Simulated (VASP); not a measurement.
# From one sheet to two: 1T-TiTe2 monolayer, part 2 of 5

What are the lattice, gap and band positions of 1T-TiTe2 monolayer, and what does a second sheet change?

VASP 6.6.1, plane waves and PAW; the level of theory is named at each step.

So far. Step 2 (Relaxing the monolayer): The run ended after 6 ionic steps, 0.047 eV below its first step, once forces and stress met EDIFFG = -0.015.

### 3. A second relaxation

Level of this step: optB86b-vdW, no spin polarisation; plane waves and PAW (Ti, Te) (VASP).

The plane waves were chosen for the start cell, so the relaxation is repeated from its end.

Contents of INCAR:

```
SYSTEM = TiTe2
PREC = Normal
ENCUT = 350
EDIFF = 1E-06
NELM = 120
ISMEAR = 0
SIGMA = 0.03
LREAL = .FALSE.
ALGO = Normal
GGA = MK
AGGAC = 0
LUSE_VDW = .TRUE.
PARAM1 = 0.1234
PARAM2 = 1
LASPH = .TRUE.
NBANDS = 14
LORBIT = 11
LWAVE = .FALSE.
LCHARG = .FALSE.
KPAR = 4
IBRION = 2
NSW = 30
ISIF = 3
EDIFFG = -0.015
POTIM = 0.4
IDIPOL = 3
LDIPOL = .TRUE.
DIPOL = 0.5 0.5 0.5
LATTICE_CONSTRAINTS = .TRUE. .TRUE. .FALSE.
```

Contents of POSCAR:

```
TiTe2
1.0
    3.7025627264      0.0000000000      0.0000000000
   -1.8512813632      3.2065133802      0.0000000000
    0.0000000000      0.0000000000     22.0000000000
Ti Te
1 2
Direct
    0.0000000000      0.0000000000      0.5000000000
    0.3333333333      0.6666666667      0.4203885227
    0.6666666667      0.3333333333      0.5796114773
```

Contents of KPOINTS:

```
Automatic mesh
0
Gamma
9 9 1
0 0 0
```

PAW data sets: Ti and Te (PBE family, release 64).

The run is started by

```
$ mpirun -np 4 vasp_std
```

What it wrote:

```text
[banner, memory and clock lines left out]
running    4 mpi-ranks, on    1 nodes
 distrk:  each k-point on    1 cores,    4 groups
 distr:  one band on    1 cores,    1 groups

 POSCAR found type information on POSCAR TiTe
 POSCAR found :  2 types and       3 ions
 [... a notice as in an earlier step ...]

 [... a notice as in an earlier step ...]

 LDA part: xc-table for (Slater+PW92), standard interpolation
 POSCAR, INCAR and KPOINTS ok, starting setup
 FFT: planning ... GRIDC
 FFT: planning ... GRID_SOFT
 FFT: planning ... GRID
 WAVECAR not read
 entering main loop
       N       E                     dE             d eps       ncg     rms          rms(c)
DAV:   1     0.871123834222E+02    0.87112E+02   -0.37480E+03   336   0.581E+02
DAV:   2    -0.482973531946E+01   -0.91942E+02   -0.86993E+02   504   0.133E+02
DAV:   3    -0.125263879236E+02   -0.76967E+01   -0.75697E+01   452   0.461E+01
DAV:   4    -0.127522835531E+02   -0.22590E+00   -0.22578E+00   468   0.919E+00
DAV:   5    -0.127578808722E+02   -0.55973E-02   -0.55972E-02   510   0.148E+00    0.135E+01
DAV:   6    -0.125567646056E+02    0.20112E+00   -0.71439E+00   430   0.313E+01    0.124E+01
DAV:   7    -0.113865238989E+02    0.11702E+01   -0.10677E+01   434   0.458E+01    0.798E+00
DAV:   8    -0.108072374559E+02    0.57929E+00   -0.12845E+00   336   0.776E+00    0.384E+00
DAV:   9    -0.105490428435E+02    0.25819E+00   -0.26152E-01   432   0.617E+00    0.118E+00
DAV:  10    -0.105431322717E+02    0.59106E-02   -0.27020E-02   408   0.103E+00    0.474E-01
DAV:  11    -0.105391571714E+02    0.39751E-02   -0.12121E-02   434   0.124E+00    0.209E-01
DAV:  12    -0.105383051114E+02    0.85206E-03   -0.17153E-03   390   0.560E-01    0.155E-01
DAV:  13    -0.105376282246E+02    0.67689E-03   -0.40764E-04   384   0.224E-01    0.768E-02
DAV:  14    -0.105370576410E+02    0.57058E-03   -0.16324E-04   384   0.675E-02    0.195E-02
DAV:  15    -0.105368163515E+02    0.24129E-03   -0.76723E-05   422   0.653E-02    0.281E-02
DAV:  16    -0.105364963951E+02    0.31996E-03   -0.68823E-05   354   0.807E-02    0.277E-02
DAV:  17    -0.105364996827E+02   -0.32876E-05   -0.11339E-05   336   0.174E-02    0.169E-02
DAV:  18    -0.105365970466E+02   -0.97364E-04   -0.20368E-05   372   0.179E-02    0.121E-02
DAV:  19    -0.105366215177E+02   -0.24471E-04   -0.47984E-06   384   0.173E-02    0.841E-03
DAV:  20    -0.105366261296E+02   -0.46118E-05   -0.65185E-07   314   0.584E-03    0.251E-03
DAV:  21    -0.105366281866E+02   -0.20570E-05   -0.28391E-07   256   0.298E-03    0.123E-03
DAV:  22    -0.105366283552E+02   -0.16861E-06   -0.35709E-08   300   0.160E-03
   1 F= -.10536628E+02 E0= -.10536057E+02  d E =-.105366E+02
 curvature:   0.00 expect dE= 0.000E+00 dE for cont linesearch  0.000E+00
 trial: gam= 0.00000 g(F)=  0.117E-05 g(S)=  0.651E-05 ort = 0.000E+00 (trialstep = 0.100E+01)
 search vector abs. value=  0.768E-05
 reached required accuracy - stopping structural energy minimisation
```

The job ended after 71 s (4 MPI ranks of AMD EPYC 7R43, shared host; peak memory 1.5 GiB; 4.7 min of CPU time).

OUTCAR, selected parts (step 3):

```text
  LATTYP: Found a hexagonal cell.
 ALAT       =     3.7025627264
 C/A-ratio  =     5.9418304633

The static configuration has the point symmetry D_3d.

 Found     12 irreducible k-points:

   ENCUT  =  350.0 eV  25.72 Ry    5.07 a.u.   5.65  5.65 33.56*2*pi/ulx,y,z

   NELECT =      16.0000    total number of electrons

 dipolmoment           0.000000      0.000000      0.000000 electrons x Angstroem

 E-fermi :  -1.7829

 k-point     1 :       0.0000    0.0000    0.0000
  band No.  band energies     occupation
    ...
      2     -13.0739      2.00000
      3      -6.0389      2.00000
      4      -3.2880      2.00000
      5      -3.1544      2.00000
      6      -3.1544      2.00000
      7      -1.3163      0.00000
      8      -1.3163      0.00000
      9      -1.2988      0.00000
     10      -0.4409      0.00000
     11      -0.4409      0.00000
    ...

 k-point     2 :       0.1111   -0.0000    0.0000
  band No.  band energies     occupation
    ...
      3      -5.8777      2.00000
      4      -3.8453      2.00000
      5      -3.1371      2.00000
      6      -2.8006      2.00000
      7      -2.0572      2.00000
      8      -1.6338      0.00000
      9      -1.3406      0.00000
     10      -0.5292      0.00000
     11      -0.2706      0.00000
     12       0.9733      0.00000
    ...

Total vdW correction in eV:      3.6503306

  Total        0.0159028      0.0159028      0.0041114      0.0000000      0.0000000      0.0000000
  in kB        0.0975500      0.0975500      0.0252199      0.0000000      0.0000000      0.0000000
  external PRESSURE =       0.0734399 kB  Pullay stress =       0.0000000 kB

 POSITION                                       TOTAL-FORCE (eV/Angst)
 -----------------------------------------------------------------------------------
      0.00000      0.00000     11.00000         0.000000      0.000000     -0.000000
     -0.00000      2.13768      9.24855         0.000000      0.000000     -0.003901
      1.85128      1.06884     12.75145        -0.000000     -0.000000      0.003901
 -----------------------------------------------------------------------------------
    total drift:                               -0.000000      0.000000      0.000000

  FREE ENERGIE OF THE ION-ELECTRON SYSTEM (eV)
  ---------------------------------------------------
  free  energy   TOTEN  =       -10.5366283552 eV

  energy  without entropy=      -10.5354856690  energy(sigma->0) =      -10.53605701

Total vdW correction in eV:      3.6503443

 vacuum level on the upper side and lower side of the slab         3.095         3.095

[... 6 parts as in an earlier step ...]

[... 7 further parts left out ...]
```

CONTCAR:

```
TiTe2
   1.00000000000000
     3.7025627264000001    0.0000000000000000    0.0000000000000000
    -1.8512813632000000    3.2065133802000001    0.0000000000000000
     0.0000000000000000    0.0000000000000000   22.0000000000000000
  Ti              Te
     1     2
Direct
     0.0000000000000000    0.0000000000000000    0.5000000000000000
     0.3333333332999970    0.6666666667000030    0.4203885227000015
     0.6666666667000030    0.3333333332999970    0.5796114772999985
```

Little changed from the start: no atom moved by 0.005 Å and no cell edge by 0.1 %.

Numbers from this step:

* electronic steps: 22
* Fermi energy: -1.783 eV

The start already met the threshold, so nothing moved.

### 4. Potential and states of the slab

A static run writes the electrostatic potential without exchange and correlation (LVHAR), which is flat in the vacuum and gives the level to count from. The dipole correction cancels the field that unlike faces would set up across the vacuum.

Contents of INCAR:

```
SYSTEM = TiTe2
PREC = Normal
ENCUT = 350
EDIFF = 1E-06
NELM = 120
ISMEAR = 0
SIGMA = 0.03
LREAL = .FALSE.
ALGO = Fast
GGA = MK
AGGAC = 0
LUSE_VDW = .TRUE.
PARAM1 = 0.1234
PARAM2 = 1
LASPH = .TRUE.
NBANDS = 14
LORBIT = 11
LWAVE = .FALSE.
LCHARG = .TRUE.
IDIPOL = 3
LDIPOL = .TRUE.
DIPOL = 0.5 0.5 0.5
LVHAR = .TRUE.
LVACPOTAV = .TRUE.
NEDOS = 1500
LELF = .TRUE.
```

POSCAR is that of step 3.

KPOINTS is that of step 3.

Contents of KPOINTS_OPT:

```
Line mode
14
Line-mode
Reciprocal
  0.00000000   0.00000000   0.00000000 GAMMA
  0.50000000   0.00000000   0.00000000 M

  0.50000000   0.00000000   0.00000000 M
  0.33333333   0.33333333   0.00000000 K

  0.33333333   0.33333333   0.00000000 K
  0.00000000   0.00000000   0.00000000 GAMMA
```

The run is started by

```
$ mpirun -np 4 vasp_std
```

What it wrote:

```text
[banner, memory and clock lines left out]
running    4 mpi-ranks, on    1 nodes
 distrk:  each k-point on    4 cores,    1 groups
 distr:  one band on    1 cores,    4 groups

 POSCAR found type information on POSCAR TiTe
 POSCAR found :  2 types and       3 ions
 [... a notice as in an earlier step ...]

 [... a notice as in an earlier step ...]

 LDA part: xc-table for (Slater+PW92), standard interpolation
|                                                                             |
|           W    W    AA    RRRRR   N    N  II  N    N   GGGG   !!!           |
|           W    W   A  A   R    R  NN   N  II  NN   N  G    G  !!!           |
|           W    W  A    A  R    R  N N  N  II  N N  N  G       !!!           |
|           W WW W  AAAAAA  RRRRR   N  N N  II  N  N N  G  GGG   !            |
|           WW  WW  A    A  R   R   N   NN  II  N   NN  G    G                |
|           W    W  A    A  R    R  N    N  II  N    N   GGGG   !!!           |
|                                                                             |
|     The number of bands has been changed from the values supplied in        |
|     The orbitals not found in the WAVECAR file will be initialized with     |
|     random numbers, which is usually adequate. For correlated               |
|     calculations, however, you should redo the groundstate calculation.     |
|     I found NBANDS = 14. Now, NBANDS = 16.                                  |
|                                                                             |

 POSCAR, INCAR and KPOINTS ok, starting setup
 FFT: planning ... GRIDC
 FFT: planning ... GRID_SOFT
 FFT: planning ... GRID
 WAVECAR not read
 entering main loop
       N       E                     dE             d eps       ncg     rms          rms(c)
DAV:   1     0.885066249752E+02    0.88507E+02   -0.36889E+03   384   0.508E+02
DAV:   2    -0.350364054953E+01   -0.92010E+02   -0.84274E+02   512   0.120E+02
DAV:   3    -0.124595968350E+02   -0.89560E+01   -0.87406E+01   528   0.431E+01
DAV:   4    -0.127533149480E+02   -0.29372E+00   -0.29362E+00   536   0.904E+00
DAV:   5    -0.127579476442E+02   -0.46327E-02   -0.46326E-02   624   0.123E+00    0.135E+01
RMM:   6    -0.124523349803E+02    0.30561E+00   -0.12290E+01   413   0.207E+01    0.997E+00
RMM:   7    -0.113827285524E+02    0.10696E+01   -0.28451E+00   386   0.889E+00    0.771E+00
RMM:   8    -0.105408315907E+02    0.84190E+00   -0.11520E+00   402   0.692E+00    0.932E-01
RMM:   9    -0.105405368232E+02    0.29477E-03   -0.66438E-02   457   0.143E+00    0.449E-01
RMM:  10    -0.105389153411E+02    0.16215E-02   -0.14108E-02   466   0.716E-01    0.162E-01
RMM:  11    -0.105385781966E+02    0.33714E-03   -0.32284E-03   459   0.376E-01    0.206E-01
RMM:  12    -0.105375441370E+02    0.10341E-02   -0.24266E-03   456   0.292E-01    0.116E-01
RMM:  13    -0.105370725407E+02    0.47160E-03   -0.59039E-04   469   0.169E-01    0.333E-02
RMM:  14    -0.105367761423E+02    0.29640E-03   -0.18144E-04   472   0.733E-02    0.175E-02
RMM:  15    -0.105365579865E+02    0.21816E-03   -0.98397E-05   467   0.546E-02    0.181E-02
RMM:  16    -0.105365057808E+02    0.52206E-04   -0.46977E-05   464   0.388E-02    0.116E-02
RMM:  17    -0.105365788244E+02   -0.73044E-04   -0.17181E-05   462   0.215E-02    0.421E-03
RMM:  18    -0.105366131972E+02   -0.34373E-04   -0.50913E-06   402   0.106E-02    0.182E-03
RMM:  19    -0.105366257061E+02   -0.12509E-04   -0.14141E-06   364   0.546E-03    0.160E-03
RMM:  20    -0.105366285069E+02   -0.28008E-05   -0.53034E-07   339   0.386E-03    0.874E-04
RMM:  21    -0.105366288614E+02   -0.35444E-06   -0.84578E-08   266   0.191E-03
|                                                                             |
|           W    W    AA    RRRRR   N    N  II  N    N   GGGG   !!!           |
|           W    W   A  A   R    R  NN   N  II  NN   N  G    G  !!!           |
|           W    W  A    A  R    R  N N  N  II  N N  N  G       !!!           |
|           W WW W  AAAAAA  RRRRR   N  N N  II  N  N N  G  GGG   !            |
|           WW  WW  A    A  R   R   N   NN  II  N   NN  G    G                |
|           W    W  A    A  R    R  N    N  II  N    N   GGGG   !!!           |
|                                                                             |
|     Did not find any points to average over, which means that no vacuum     |
|     field-free region was found. Please increase the size of  your cell     |
|     in the dimension of the dipole correction to obtain accurate            |
|     workfunction values.                                                    |
|                                                                             |

   1 F= -.10536629E+02 E0= -.10536058E+02  d E =-.114269E-02
 Start KPOINTS_OPT (optional k-point list driver)
k-point batch [1-12\42]
       N       E                     dE             ncg
DAV:   1    -0.214611639354E+03   -0.20924E+04      384
DAV:   2    -0.105226034673E+04   -0.83765E+03      472
DAV:   3    -0.113738795818E+04   -0.85128E+02      456
DAV:   4    -0.114085491063E+04   -0.34670E+01      544
DAV:   5    -0.114090725222E+04   -0.52342E-01      560
DAV:   6    -0.114090822400E+04   -0.97178E-03      560
DAV:   7    -0.114090824982E+04   -0.25817E-04      568
DAV:   8    -0.114090825027E+04   -0.45279E-06      424
[...]
k-point batch [37-42\42]
       N       E                     dE             ncg
DAV:   1     0.178514152528E+04   -0.42569E+03      192
DAV:   2     0.139945207112E+04   -0.38569E+03      248
DAV:   3     0.135961428805E+04   -0.39838E+02      240
DAV:   4     0.135765115023E+04   -0.19631E+01      248
DAV:   5     0.135762407088E+04   -0.27079E-01      264
DAV:   6     0.135762335414E+04   -0.71674E-03      256
DAV:   7     0.135762333437E+04   -0.19774E-04      264
DAV:   8     0.135762333374E+04   -0.62755E-06      208
```

The job ended after 34 s (4 MPI ranks; peak memory 0.85 GiB).

Parts of OUTCAR (step 4):

```text
The static configuration has the point symmetry D_3d.

 Found     12 irreducible k-points:

   k-points           NKPTS =     12   k-points in BZ     NKDIM =     12   number of bands    NBANDS=     16

   NELECT =      16.0000    total number of electrons

 E-fermi :  -1.7829

 k-point     1 :       0.0000    0.0000    0.0000
  band No.  band energies     occupation
    ...
      2     -13.0740      2.00000
      3      -6.0390      2.00000
      4      -3.2880      2.00000
      5      -3.1544      2.00000
      6      -3.1544      2.00000
      7      -1.3163      0.00000
      8      -1.3163      0.00000
      9      -1.2989      0.00000
     10      -0.4410      0.00000
     11      -0.4410      0.00000
    ...

 k-point     2 :       0.1111   -0.0000    0.0000
  band No.  band energies     occupation
    ...
      3      -5.8778      2.00000
      4      -3.8453      2.00000
      5      -3.1372      2.00000
      6      -2.8007      2.00000
      7      -2.0573      2.00000
      8      -1.6339      0.00000
      9      -1.3407      0.00000
     10      -0.5293      0.00000
     11      -0.2706      0.00000
     12       0.9732      0.00000
    ...

Total vdW correction in eV:      3.6503268

  Total        0.0161045      0.0161045      0.0043566      0.0000000     -0.0000000     -0.0000000
  in kB        0.0987869      0.0987869      0.0267241      0.0000000     -0.0000000     -0.0000000
  external PRESSURE =       0.0747660 kB  Pullay stress =       0.0000000 kB

 POSITION                                       TOTAL-FORCE (eV/Angst)
 -----------------------------------------------------------------------------------
      0.00000      0.00000     11.00000         0.000000      0.000000      0.000000
     -0.00000      2.13768      9.24855         0.000000     -0.000000     -0.003963
      1.85128      1.06884     12.75145        -0.000000      0.000000      0.003963
 -----------------------------------------------------------------------------------
    total drift:                               -0.000000     -0.000000     -0.000000

  FREE ENERGIE OF THE ION-ELECTRON SYSTEM (eV)
  ---------------------------------------------------
  free  energy   TOTEN  =       -10.5366288614 eV

  energy  without entropy=      -10.5354861751  energy(sigma->0) =      -10.53605752

Total vdW correction in eV:      3.6503400

 vacuum level on the upper side and lower side of the slab         3.231         3.231

 total charge
# of ion       s       p       d       tot
------------------------------------------
    1        0.392   0.596   2.388   3.375
    2        1.387   2.001   0.035   3.423
    3        1.387   2.001   0.035   3.423
--------------------------------------------------
tot          3.166   4.597   2.458  10.221

[... 8 parts as in an earlier step ...]

[... 5 further parts left out ...]
```

This step gave:

```
electronic steps                           : 21
vacuum levels                              : 3.231, 3.231 eV
work functions of the upper and lower face : 5.014, 5.014 eV
```

Electronic bands along the path, in eV, zero at the Fermi level; # counts the bands kept:

```csv
point,#3,#4,#5,#6,#7,#8,#9,#10
Γ,-1.37,-1.37,0.47,0.47,0.48,1.34,1.34,3.48
M,-2.30,-1.74,-1.69,-0.52,-0.13,1.25,1.60,3.02
K,-3.63,-2.72,-1.92,-1.92,1.17,1.24,1.24,2.47
Γ,-1.37,-1.37,0.47,0.47,0.48,1.34,1.34,3.48
```

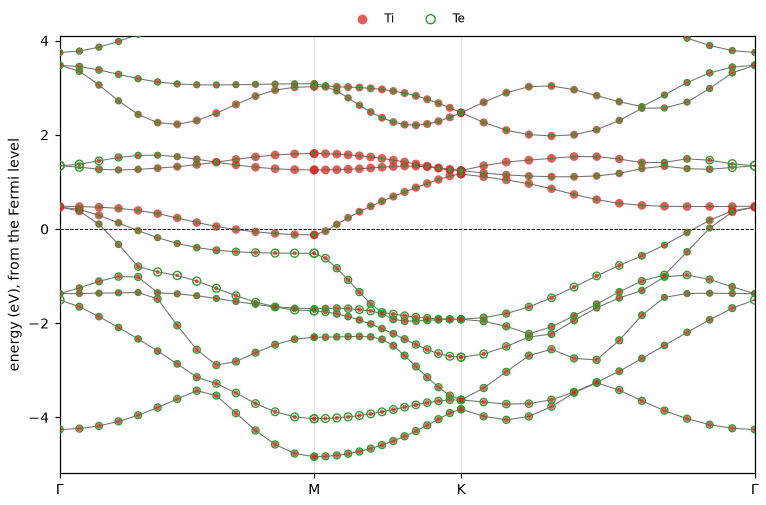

Electronic bands along the path; dots are coloured as in the legend, and their area grows with the weight.

Zero at the Fermi level. The planar average of the electrostatic potential by height:

```csv
height (Å),planar average of the electrostatic potential (eV)
0,5.01
1,5.01
2,5.01
3,5.01
4,5.01
5,5.01
6,5.01
7,4.89
8,3.14
9,-14.2
10,-5.54
11,-2.77
12,-5.54
13,-14.2
14,3.14
15,4.89
16,5.01
17,5.01
18,5.01
19,5.01
20,5.01
21,5.01
```

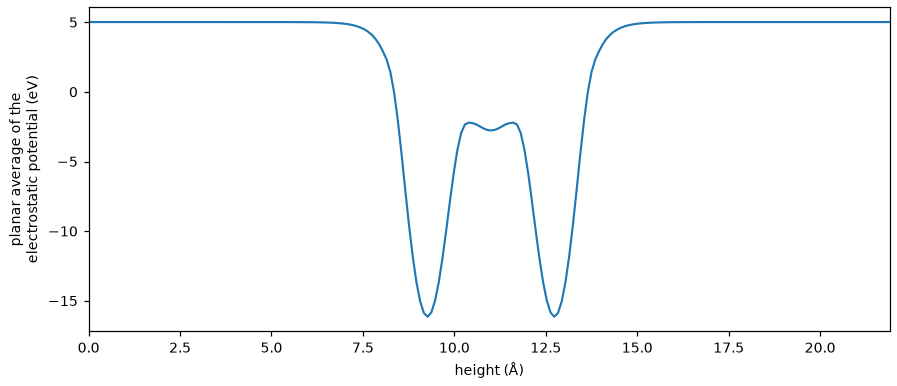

Planar average of the electrostatic potential, plotted against height.

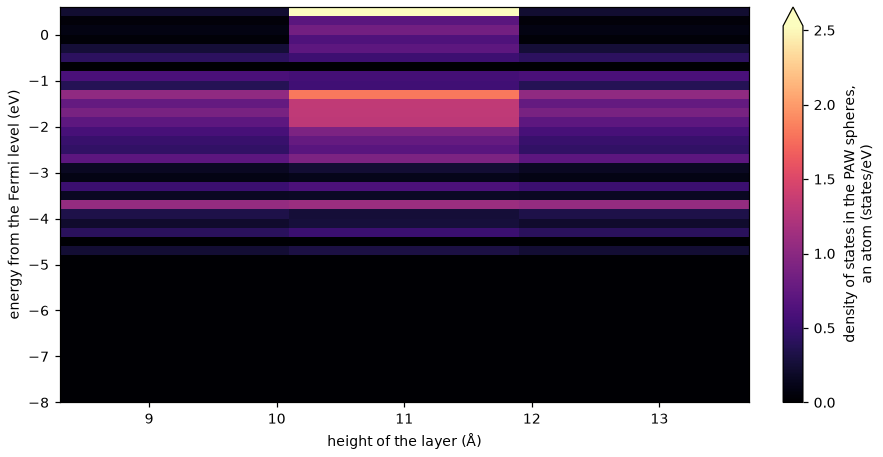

Density of states in the PAW spheres, an atom over height of the layer and energy from the Fermi level.

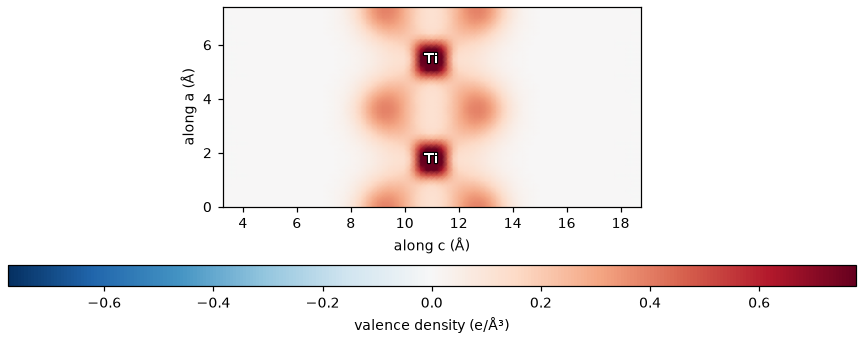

Valence density in the ca plane at fractional y = 0.000, with atoms of Ti within 0.2 Å of it. It is the smooth field of the valence electrons, not physical close to the nuclei. The map starts off the cell's origin, so that atoms lie inside it. The far vacuum is left out of the map.

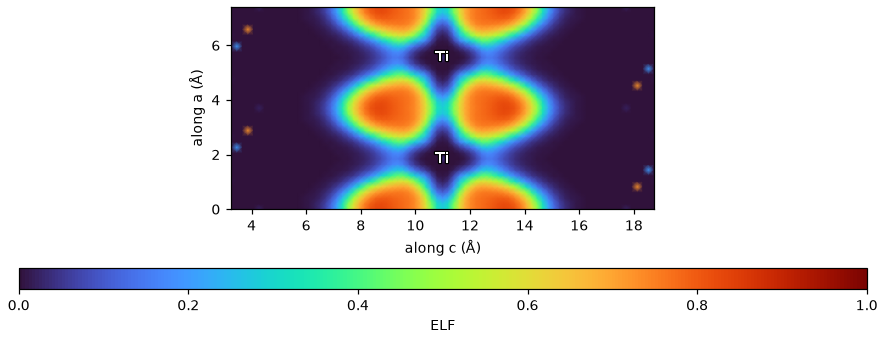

ELF in the ca plane at fractional y = 0.000, with atoms of Ti within 0.2 Å of it. It is the smooth field of the valence electrons, not physical close to the nuclei. The map starts off the cell's origin, so that atoms lie inside it. The far vacuum is left out of the map.

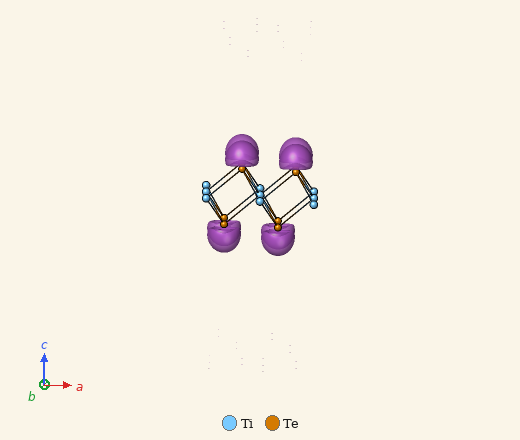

Surface of ELF = 0.85. 2×2×1 cells are drawn.

The map of layer states is cut here 0.5 eV above the Fermi level, so it leaves out the states above that.

The vacuum level lies 5.01 eV above the Fermi level at the upper face; both faces agree, as the slab has next to no dipole.

The program found no field-free point at its default tolerance, but its printed level agrees with the flat part of the planar average.

On this mesh the fine structure of the density of states is sampling noise, and high empty states may be cut by the number of bands.

(Continued in part 3 of 5.)

[Lines on the potential files, build, host, timing and source positions are cut from VASP's logs without a mark.]

[Logs are printed without paths, hosts, clocks, repeated set-up lines and the standing remarks that a program may print on its own settings, such as how far it seeks lower states.]

[Hosts, paths, dates, database ids (printed as entryN), source tags and the programs' standing remarks are cut or masked in the printed files.]

[Runs that stopped without an error message from VASP are left out.]

[In band tables of VASP the shares of atoms and orbitals are scaled to a sum of 1 inside the atoms' spheres.]
